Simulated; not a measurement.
**CH6N2O (SMILES NC(N)O): density, localisation and related maps**

Input

```
crystal:
  periodic: [false, false, false]
  atoms:
    - {symbol: N, position_ang: [-1.217981, 0.344460, -0.191909]}
    - {symbol: C, position_ang: [0.123707, -0.148962, -0.172626]}
    - {symbol: N, position_ang: [0.402354, -0.578773, 1.163584]}
    - {symbol: O, position_ang: [1.137389, 0.803303, -0.458622]}
    - {symbol: H, position_ang: [-1.500789, 0.628827, -1.120000]}
    - {symbol: H, position_ang: [-1.292507, 1.134646, 0.438733]}
    - {symbol: H, position_ang: [0.181610, -0.947696, -0.934149]}
    - {symbol: H, position_ang: [1.345326, -0.933656, 1.238239]}
    - {symbol: H, position_ang: [-0.258362, -1.287350, 1.449342]}
    - {symbol: H, position_ang: [1.162353, 0.934000, -1.409591]}
basis:
  gaussian: {orbitals: def2-TZVPP}
hamiltonian: {xc: pbe0, dispersion: d4}
output: {orbitals: {seedname: orbitals}}
```

Command:

```sh
dft run in.yaml --threads 2 --pin off --events-out ev --progress --plain --max-ram 4352MiB
```

Geometry: PBE0-D4/def2-TZVP.

Computed with an electronic-structure code, RKS PBE0-D4/def2-TZVPP.

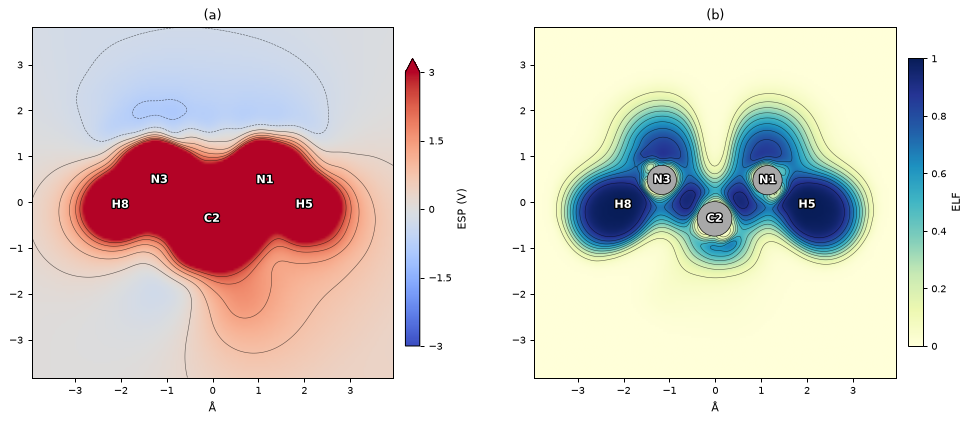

Figure 1. (a) electrostatic potential; (b) ELF on the plane of atoms C2, N1 and H5. Grey discs cover the atomic cores in the ELF map.

**Interpret the plot.**

Atoms in the plane: N, C and H. C–N (1.43 Å): the ELF peaks at about 0.95 between the atoms; localised, covalent bonding. N–H (1.01 Å): the ELF climbs to about 1 towards the hydrogen, as it does in any bond to H; an ordinary covalent bond to hydrogen. In this plane, outside the dense part of the molecule, the potential is most negative (−0.9 V) near H9, which lies off the plane.

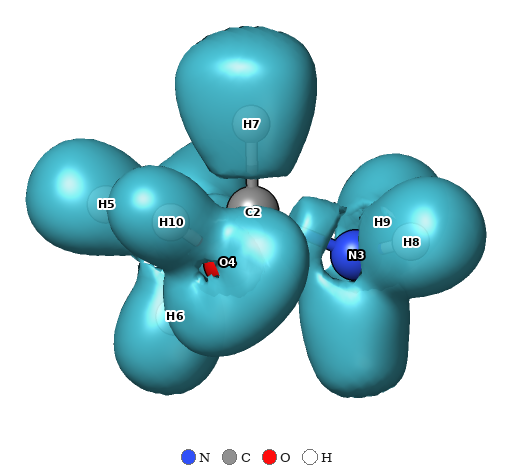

Figure 2. Isosurface of the ELF at 0.75 (cyan), seen from one side. Core shells and regions of very low density are left out.

**Where are the electrons localised?**

The ELF exceeds this value in one region around a hydrogen nucleus, two joined regions spread over several atoms (H, N), in which their bonds and any lone pairs are merged and one joined region spread over several atoms (H, O), in which their bonds and any lone pairs are merged. Along the contacts the grid gives the following. C–O (1.42 Å): the ELF peaks at about 0.90 between the atoms; a shared but strongly polarised pair.

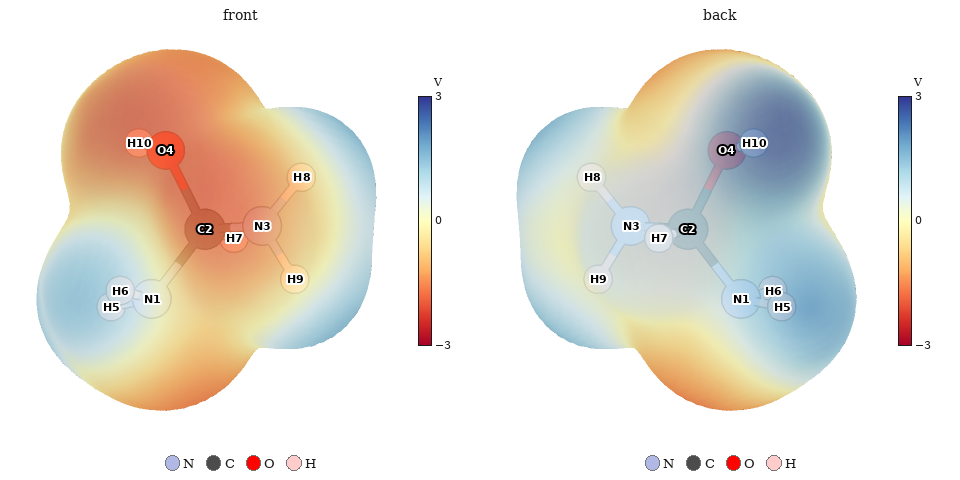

Figure 3. The molecular electrostatic potential painted on the density surface at 0.002 e/bohr³, seen from the front and from behind; the colour scale runs from red (negative) to blue (positive).

**Which sites attract a positive test charge, and which a negative one?**

A positive charge is drawn to the negative regions and a negative charge to the positive ones. The most negative region (about −1.9 V, or −44 kcal/mol for a unit charge) lies over N3, the most positive (about +2.4 V, or +55 kcal/mol for a unit charge) over H10. N3 is a likely acceptor of a hydrogen bond.

Timing: the PBE0-D4/def2-TZVPP single point behind this (10 atoms in its input) took 2.1 s (wall time) on 2 threads of AMD EPYC 9B14. The host was shared, so the time is rough. The program was a development build.
